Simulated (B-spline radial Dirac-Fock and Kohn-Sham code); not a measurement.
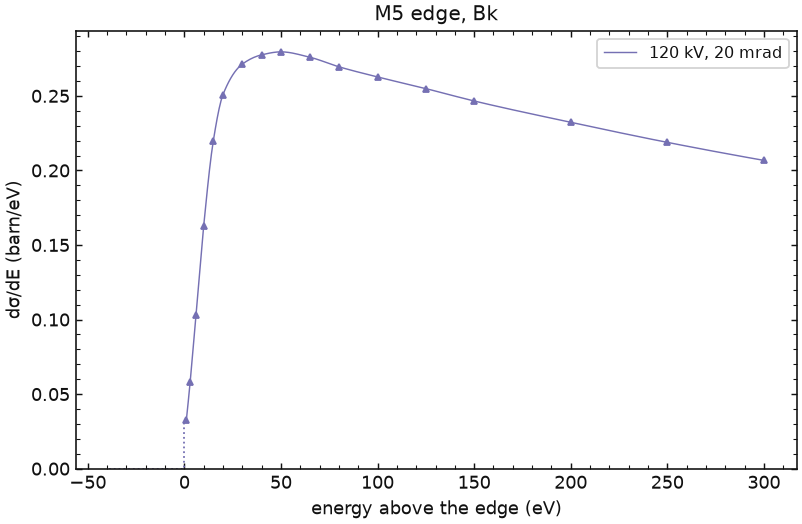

Fig. 1. Energy-differential cross section of an inner-shell edge in electron energy loss, for the beam voltage and collection angle in the key. The figure is for atomic Bk, M5 (3d5/2) edge at 4127.0 eV. Level of theory: the first Born approximation on oscillator strengths in a Dirac–Hartree–Slater potential with a Latter tail, continuum alone (no white lines or fine structure); calculated with a B-spline radial code.

The spectrum shows a delayed maximum about 50 eV above the edge: 0.032 b/eV just above threshold, 0.28 b/eV at most and 0.21 b/eV 300 eV higher, for 120 kV, 20 mrad. Integrated over the first 100 eV that is 24.8 b.
